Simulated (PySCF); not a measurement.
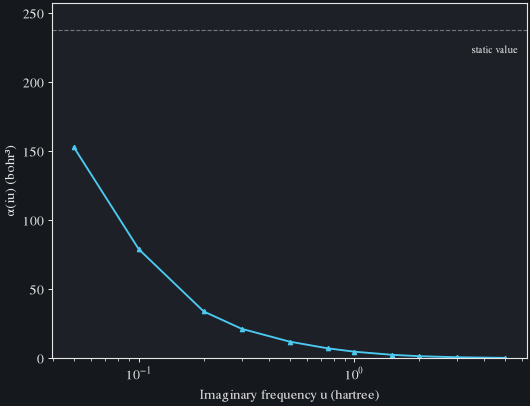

Dipole polarisability at imaginary frequency of I⁺ ([Kr] 4d¹⁰ 5s² 5p³ 6s). Coupled response at the HF level; PySCF, dyall-av2z, non-relativistic, unrestricted single determinants, no spin-orbit coupling.

### Describe the response.

The static dipole polarisability is 238 bohr³; α(iu) falls to half of it near u = 0.069 hartree. The Casimir–Polder integral gives C₆ = 3050 hartree bohr⁶ for two such species.
